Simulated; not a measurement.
# CsSnI₃: what the fields show

```
Cs Sn I
1.0
     8.65000    0.00000    0.00000
     0.00000   12.38000    0.00000
     0.00000    0.00000    8.71000
Cs Sn I
4 4 12
Direct
  0.94645 0.75000 0.98576
  0.44645 0.75000 0.51424
  0.05355 0.25000 0.01424
  0.55355 0.25000 0.48576
  0.50000 0.00000 0.00000
  0.00000 0.50000 0.50000
  0.00000 0.00000 0.50000
  0.50000 0.50000 0.00000
  0.71067 0.96825 0.71127
  0.28933 0.46825 0.28873
  0.71067 0.53175 0.71127
  0.28933 0.03175 0.28873
  0.49663 0.25000 0.93432
  0.21067 0.53175 0.78873
  0.00337 0.75000 0.43432
  0.78933 0.46825 0.21127
  0.78933 0.03175 0.21127
  0.50337 0.75000 0.06568
  0.99663 0.25000 0.56568
  0.21067 0.96825 0.78873
```

Space group Pnma; a generated structure, not necessarily the stable one.

These are results of DFT HSE06, scalar-relativistic, plane waves, PAW, not measurements.

Core electrons are frozen (PAW), and the valence fields are smoothed inside the atomic spheres.

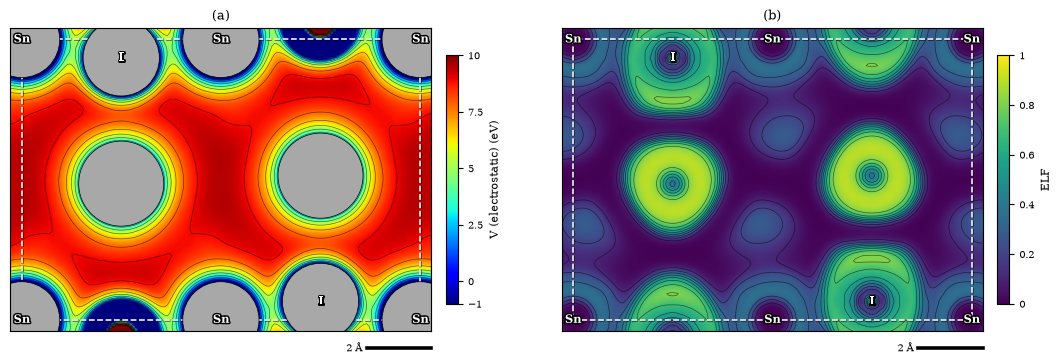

Figure 1. (a) electrostatic potential (local pseudopotential plus Hartree) felt by an electron; (b) electron localisation function on the (100) plane of the conventional cell. Grey discs cover the atomic cores in the potential map.

Q: What do the fields say about this system?

A:
- The section cuts through Sn and I sites.
- Atoms just off the plane (Cs, 0.5 Å away) can leave unmarked features too.
- Sn–I (3.15 Å): the ELF is about 0.40 at the midpoint and 0.30 at its lowest between the atoms.
- Outside the cores the potential energy rises away from the atoms and is highest about 2.3 Å from the nearest atoms; its zero is arbitrary.

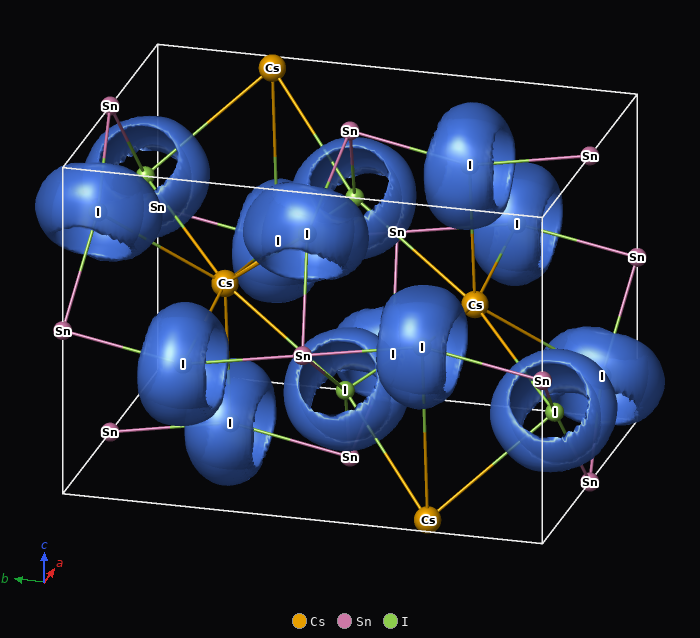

Figure 2. Isosurface of the ELF at 0.75 (blue), seen at an oblique angle. Only the valence region is drawn (cores and ρ < 0.01 e/Å³ removed). Sticks mark near contacts.

Q: Describe the localisation domains.

A: At this value the surface marks out twelve regions wrapped around I (the valence shell of each), counted in one cell of 20 atoms. Regions shared between cells count once. Along the contacts the grid gives the following. Sn–I (3.13 Å): the ELF is about 0.40 at the midpoint and 0.30 at its lowest between the atoms. Cs–I (3.90 Å): the ELF peaks at about 0.80 in the valence shell of I, 1.3 Å from its nucleus, and drops to about 0.05 between the two atoms (a closed-shell, largely ionic contact).

Q: Does the calculation make it a metal, or give it a gap?

A: It is gapped, with a Kohn–Sham gap of 1.1 eV on the k-point mesh, an upper bound to the gap of this method.

The HSE06 single point behind this (20 atoms in its input) took 3.1 min of wall time on 16 threads of Intel Xeon Platinum 8259CL (Skylake/Cascade Lake), with a peak memory of 28 GiB. The command was `dft run input.yaml --threads 16 --pin off --max-ram 49152MiB --backend cpu --events-out ev --progress --plain --runs-dir out`. The host was shared, so the time is rough. The program was a development build.
